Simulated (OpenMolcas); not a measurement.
# RI-MP2/def2-TZVPD (RICD fitting) run of C2H3F3 (SMILES FCC(F)F)

Aim: the energy change on altering one bond length of C2H3F3 at RI-MP2/def2-TZVPD (RICD fitting), from 2 runs. 

The results are computed with OpenMolcas 26.06.

## Step 1: The system as given

C2H3F3: 8 atoms, total charge 0, spin state singlet. SMILES: `FCC(F)F`. Geometry: relaxed at PBE0-D4/def2-TZVP. This is one conformer, not always the lowest.

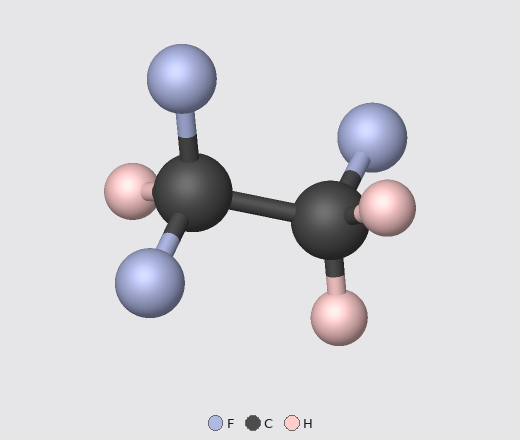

Viewed from a chosen angle; fluorine light blue, carbon dark grey, hydrogen pink.

## Step 2: The energy at RI-MP2/def2-TZVPD (RICD fitting)

The input, job.inp:

```
&GATEWAY
  BasLib = $CurrDir
  Coord
  8
  bohr
  F     -2.15957902    -1.28690349     2.19794046
  C     -0.35564646     0.36868557     1.34510706
  C      0.32673365    -0.28799426    -1.34416219
  F      1.55751227    -2.52429616    -1.42957781
  F      1.91183592     1.51858391    -2.23403422
  H      1.32602082     0.22468844     2.53695732
  H     -1.11210382     2.28940320     1.41219233
  H     -1.32054062    -0.41007057    -2.58986965
  Basis = def2-TZVPD
  Group = NoSym
  RICD

&SEWARD

&SCF
  PrOrbitals = 1 1

&MBPT2
  Frozen = 5
```

The basis set def2-TZVPD is read from a file made from the Basis Set Exchange's data (not shown).

Started as:

```bash
$ export MOLCAS_MEM=1860
$ pymolcas job.inp > job.log
```

The log of the run (excerpt; [...] marks lines left out):

```text
--- Start Module: gateway ---
[...]
--- Stop Module: gateway /rc=_RC_ALL_IS_WELL_ ---
[...]
      Basis functions          221
[...]
--- Start Module: scf ---
[...]
       Convergence after  11 Iterations
[...]
::    Total SCF energy                               -375.9574682995
[...]
      Total spin, S                                     0.0000000000
[...]
      Total electronic charge=   42.000000
      Total            charge=   -0.000000
[...]
      Dipole Moment (debye):
      Origin of the operator (angstrom)=    0.1475   -0.2549   -0.1667
                   X= -6.9690E-01               Y=  1.5532E+00               Z=  2.3661E-01           Total=  1.7188E+00
      Quadrupole Moment (debye*angstrom):
[...]
--- Stop Module: scf /rc=_RC_ALL_IS_WELL_ ---
[...]
--- Start Module: mbpt2 ---
[...]
WARNING!
Default frozen orbitals as non valence orbitals is overwritten by user input.
Default values:   5
[...]
       Reference weight ( Cref**2 )         =        0.81340
::    Total MBPT2 energy                             -377.0332634883
[...]
--- Stop Module: mbpt2 /rc=_RC_ALL_IS_WELL_ ---
[...]
```

Wall time 35 s (1 thread of Arm Neoverse V1, shared host); peak memory 0.29 GiB.

## Step 3: The distorted shape

The input, job.inp:

```
* C2H3F3 RI-MP2
>>> EXPORT MOLCAS_PRINT=2

&GATEWAY
  BASLIB
  $CurrDir
  COORD
  8
  bohr
  F     -2.23520208    -1.09489031     2.20464709
  C     -0.43126952     0.56069875     1.35181369
  C      0.25111059    -0.09598108    -1.33745555
  F      1.48188921    -2.33228298    -1.42287118
  F      1.83621286     1.71059710    -2.22732759
  H      1.25039776     0.41670162     2.54366396
  H     -1.11210382     2.28940320     1.41219233
  H     -1.39616368    -0.21805739    -2.58316302
  BASIS
  def2-TZVPD
  GROUP
  NoSym
  RICD

&SEWARD

&SCF
  PRORBITALS
  1 1

&MBPT2
  FROZEN
  5
```

The basis set def2-TZVPD is read from a file made from the Basis Set Exchange's data (not shown).

Started as:

```bash
$ export MOLCAS_MEM=1860
$ pymolcas job.inp > job.log
```

The log of the run (excerpt; [...] marks lines left out):

```text
--- Start Module: gateway ---
[...]
--- Stop Module: gateway /rc=_RC_ALL_IS_WELL_ ---
[...]
      Basis functions          221
[...]
--- Start Module: scf ---
[...]
       Convergence after  11 Iterations
[...]
::    Total SCF energy                               -375.9499831726
[...]
      Total spin, S                                     0.0000000000
[...]
      Total electronic charge=   42.000000
      Total            charge=   -0.000000
[...]
      Dipole Moment (debye):
      Origin of the operator (angstrom)=    0.1080   -0.1545   -0.1632
                   X= -7.0076E-01               Y=  1.5992E+00               Z=  2.3180E-01           Total=  1.7613E+00
      Quadrupole Moment (debye*angstrom):
[...]
--- Stop Module: scf /rc=_RC_ALL_IS_WELL_ ---
[...]
--- Start Module: mbpt2 ---
[...]
WARNING!
Default frozen orbitals as non valence orbitals is overwritten by user input.
Default values:   5
[...]
       Reference weight ( Cref**2 )         =        0.81460
::    Total MBPT2 energy                             -377.0243937253
[...]
--- Stop Module: mbpt2 /rc=_RC_ALL_IS_WELL_ ---
[...]
```

Run time: 35 s. Hardware: 1 thread of Arm Neoverse V1, shared host; peak memory 0.29 GiB.

## Step 4: Summary of results

At RI-MP2/def2-TZVPD (RICD fitting), 5 core orbitals frozen:

| quantity | value |
| --- | --- |
| first shape: total energy | -377.03326 Eh |
| first shape: dipole moment (mean-field density) | 1.72 D |
| first shape: HOMO energy (Hartree–Fock orbitals) | -14.20 eV |
| first shape: LUMO energy (Hartree–Fock orbitals) | 1.88 eV |
| first shape: HOMO–LUMO gap (Hartree–Fock orbitals) | 16.09 eV |
| first shape: correlation energy (5 core orbitals frozen) | -1075.8 mEh |
| distorted shape: total energy | -377.02439 Eh |
| distorted shape: dipole moment (mean-field density) | 1.76 D |
| distorted shape: HOMO energy (Hartree–Fock orbitals) | -14.19 eV |
| distorted shape: LUMO energy (Hartree–Fock orbitals) | 1.88 eV |
| distorted shape: HOMO–LUMO gap (Hartree–Fock orbitals) | 16.08 eV |
| distorted shape: correlation energy (5 core orbitals frozen) | -1074.4 mEh |
| energy change with the C2–H7 bond shortened from 1.093 to 0.984 Å | 0.241 eV |

**Reading.** With the C2–H7 bond shortened from 1.093 to 0.984 Å the energy rises by 0.24 eV (23.3 kJ/mol). The first shape isn't relaxed at this level, so the change isn't measured from a minimum. Mulliken charges (distorted shape) of the mean-field density run from -0.33 on F1 to +0.51 on C3; in a basis this large or diffuse they mean little.
